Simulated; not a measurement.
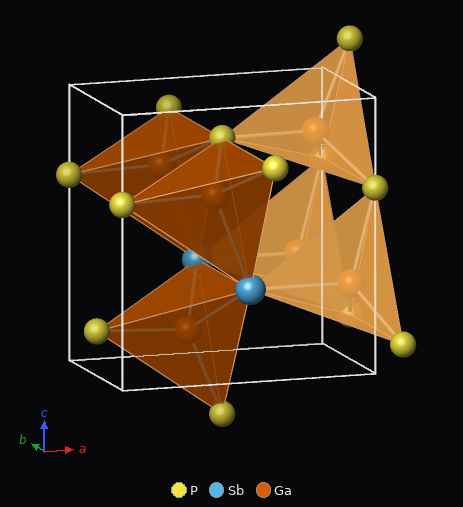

Shown here is a polyhedral view of the crystal, taken slightly off an axis. One conventional unit cell is framed, with atoms on its boundary repeated. Some neighbours outside the box are added.

Ga$_{4}$SbP$_{3}$, space group Pm (No. 6), a = 6.535 Å, b = 3.960 Å, c = 6.865 Å, α = 90.00°, β = 90.04°, γ = 90.00°. The structure comes from a structure type filled with these elements by a generator (whether the compound takes this form wasn't checked). Earlier steps of the study, as a rule a relaxation of our own, may have changed the cell and positions, so they can lie some per cent off the listed ones. It was run through an electronic-structure code as a DFT input.

This one geometry was computed with an electronic-structure code (DFT, plane waves, PAW) at four levels of theory: r2SCAN, HSE06, PBE and PBE with spin-orbit coupling. It was relaxed beforehand with r2SCAN.

Q: Which level gives the highest pressure at this volume, and what does that say about its equilibrium volume?

A: Highest: PBE (2.3 GPa) and PBE with spin-orbit coupling (2.3 GPa), which points to the largest equilibrium volume. Lowest, with the smallest volume: r2SCAN (0.0 GPa) and HSE06 (0.4 GPa). Levels within 0.5 GPa of each other can't be told apart.

Q: How does the band gap change with the level of theory?

A: PBE with spin-orbit coupling: a gap of 0.06 eV, direct; PBE: a gap of 0.09 eV, direct; r2SCAN: a gap of 0.44 eV, direct; HSE06: a gap of 0.82 eV, direct.

Q: Collect the results in a table.

A:
| level | cutoff (eV) | k-mesh of the run's cell | gap (eV) | pressure (GPa) |
| --- | --- | --- | --- | --- |
| r2SCAN | 500 | 4×6×4 | 0.44 | 0.0 |
| HSE06 | 420 | 2×4×2 | 0.82 | 0.4 |
| PBE | 420 | 4×6×4 | 0.09 | 2.3 |
| PBE with spin-orbit coupling | 420 | 4×6×4 | 0.06 | 2.3 |

Gaps are taken on the k-mesh, the band path or extra points of each run.

Run times: 4 timed runs behind this (inputs of 8 atoms) needed 21 s to 1.8 min of wall time each, on 4 threads of Arm Neoverse V2. Among them: r2SCAN single point, 21 s; PBE band structure, 24 s; HSE06 single point, 1.8 min. Launch command: `dft run input.yaml --threads 4 --pin off --max-ram 6451MiB --backend cpu --events-out ev --progress --plain --runs-dir out`. This isn't a like-for-like benchmark. The hosts were shared, so the times are rough. The program was a development build.
